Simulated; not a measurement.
## C3H10Ge: single-point calculation

System: C3H10Ge, SMILES CC[CH2][GeH3].
Method: RKS r2SCAN0-d3bj/pcseg-2.

The geometry comes from this level: PBE0-D4/def2-TZVP.

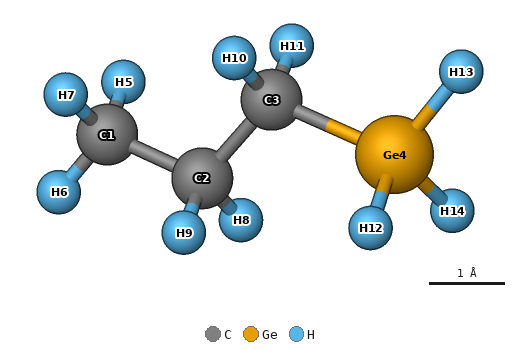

*The input geometry (ball-and-stick view, seen at a tilt; atoms are numbered from 1 in the order of the input). Sticks mark near contacts.*

Bond lengths as drawn: C–C 1.52 Å, C–Ge 1.96 Å, C–H 1.09 to 1.10 Å and Ge–H 1.54 Å.

Input file
```yaml
crystal:
  periodic: [true, true, true]
  atoms:
    - {symbol: C, position_ang: [-0.660670, 1.962166, -0.324206]}
    - {symbol: C, position_ang: [-0.667028, 0.503892, 0.105540]}
    - {symbol: C, position_ang: [0.650117, -0.202195, -0.187428]}
    - {symbol: Ge, position_ang: [0.665430, -2.082776, 0.361189]}
    - {symbol: H, position_ang: [-0.477148, 2.053245, -1.398396]}
    - {symbol: H, position_ang: [-1.614262, 2.449077, -0.105662]}
    - {symbol: H, position_ang: [0.125548, 2.519477, 0.192646]}
    - {symbol: H, position_ang: [-1.485769, -0.020601, -0.399728]}
    - {symbol: H, position_ang: [-0.887500, 0.441513, 1.177098]}
    - {symbol: H, position_ang: [1.476503, 0.303109, 0.322724]}
    - {symbol: H, position_ang: [0.875231, -0.162592, -1.258051]}
    - {symbol: H, position_ang: [0.414263, -2.194844, 1.877251]}
    - {symbol: H, position_ang: [2.019123, -2.740699, 0.036913]}
    - {symbol: H, position_ang: [-0.446737, -2.858070, -0.370990]}
basis:
  gaussian: {orbitals: pcseg-2, fitting: {mean_field: cc-pVTZ-jkfit}}
hamiltonian: {xc: {name: r2SCAN0}, dispersion: d3bj}
output: {forces: true}
```

Launch command:
```bash
dft run in.yaml --threads 4 --pin off --events-out ev --progress --plain --max-ram 10444MiB
```

Log
```
Error: YAML parse error: error: line 2 column 3: crystal: missing field `lattice` (a structure is typed as `lattice` and `atoms`, a molecule's as `atoms` in Å alone, or read from a run's directory, `checkpoint`)
 --> <input>:2:3
  |
1 | crystal:
2 |   periodic: [true, true, true]
  |   ^ crystal: missing field `lattice` (a structure is typed as `lattice` and `atoms`, a molecule's as `atoms` in Å alone, or read from a run's directory, `checkpoint`)
3 |   atoms:
4 |     - {symbol: C, position_ang: [-0.660670, 1.962166, -0.324206]}
  |
```

What the run reported

- outcome: refused by the program
- hardware: 4 threads of Intel Xeon @ 2.80GHz, 23 GiB of memory available, shared host

What went wrong

The input was spoiled on purpose: periodic. The program refused the input: “YAML parse error: error: line 2 column 3: crystal: missing field `lattice` (a structure is typed as `lattice` and `atoms`, a molecule's as `atoms` in Å alone, or read from a run's directory, `checkpoint`) --> <input>:2:3 | 1 | crystal: 2 | periodic: [true, true, true] | ^ crystal: missing field `lattice` (a structure …”

Run time: the run behind this (14 atoms in its input) lasted 0.05 s of wall time on 4 threads of Intel Xeon at 2.8 GHz. The machine was shared, and the program was a development build.
